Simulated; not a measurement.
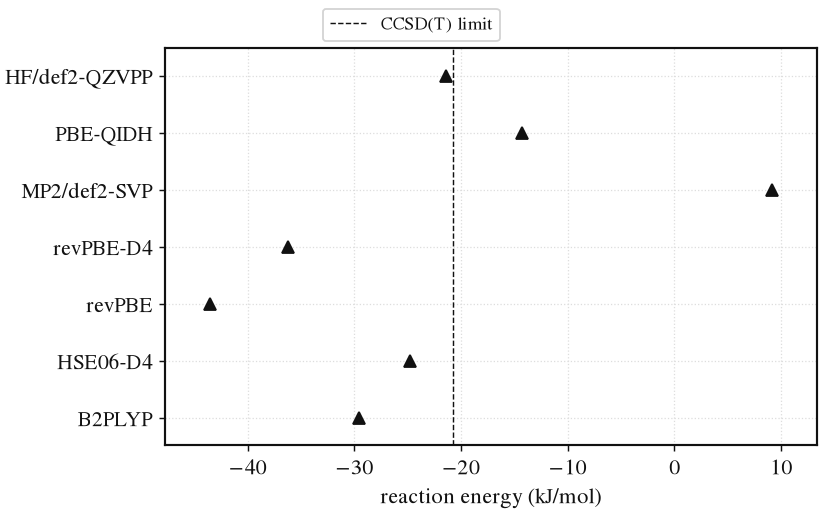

Electronic reaction energy of C₄H₁₀ (CC(C)C) + H ([H]) [doublet] → C₄H₉ (C[C](C)C) [doublet] + H₂ ([H][H]) (SMILES in brackets) at several levels (functionals in def2-TZVPP unless a basis is named), isolated molecules at PBE0-D4 triple-zeta geometries, minima by their frequencies, no zero-point or thermal terms. The line is frozen-core CCSD(T) at the basis limit (MP2 extrapolated from triple and quadruple zeta, plus CCSD(T) less MP2 in a smaller set). PBE-QIDH and B2PLYP hold a correlation term that converges slowly with the basis, so part of the distance to the limit is basis error. No dispersion term is added to PBE-QIDH, revPBE and B2PLYP. The distance of MP2/def2-SVP to the limit includes basis error.

> What do zero-point energy and temperature add?

Zero-point change −12.9 kJ/mol; at 298.15 K and 1 bar the CCSD(T) limit plus thermal terms gives an enthalpy of reaction of −29.4 and a free energy of −40.5 kJ/mol (harmonic PBE0-D4 modes, ideal gas).

> Give the values.

| level | kJ/mol | less CCSD(T) limit |
| --- | --- | --- |
| HF/def2-QZVPP | −21.4 | −0.6 |
| PBE-QIDH | −14.2 | 6.5 |
| MP2/def2-SVP | 9.2 | 29.9 |
| revPBE-D4 | −36.2 | −15.4 |
| revPBE | −43.5 | −22.8 |
| HSE06-D4 | −24.8 | −4.0 |
| B2PLYP | −29.5 | −8.8 |
| CCSD(T) limit | −20.7 | 0.0 |
